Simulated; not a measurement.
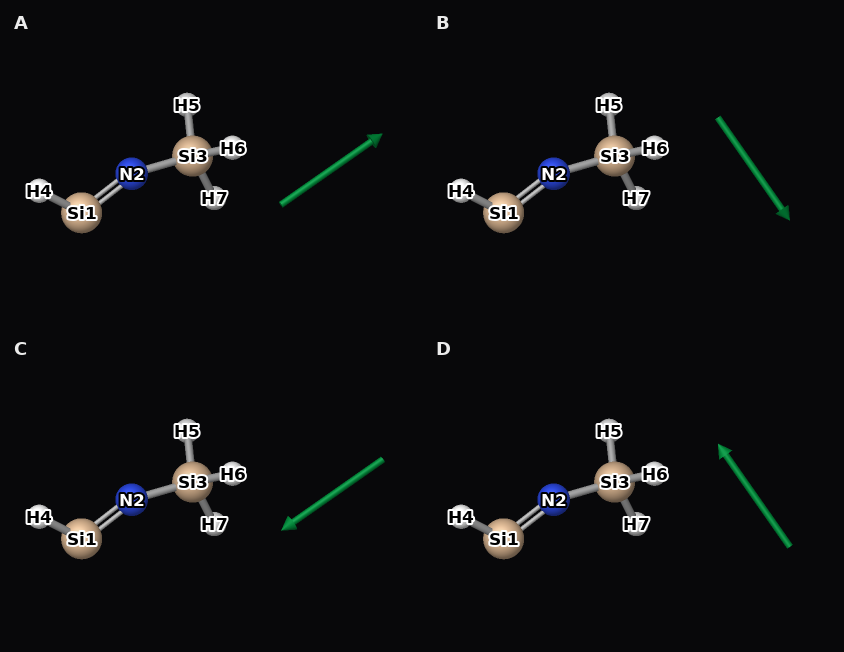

The same molecule four times, each with an arrow. State: neutral, doublet. Computed geometry: PBE0-D4/def2-TZVP optimisation. No frequency run is at hand to confirm it as a minimum. Level of theory: UKS PBE0-D4/def2-TZVP.

**Which arrow points along the dipole moment, from the negative to the positive end?**

C. The dipole moment is 1.90 D; it points from the side of H5, H6 to the side of H4 (the outermost atoms at the two ends).

Time and hardware: the PBE0-D4/def2-TZVP relaxation behind this (7 atoms in its input) took 42 s of wall time on 2 threads of Intel Xeon 6975P-C. The host was shared, and the program was a development build.
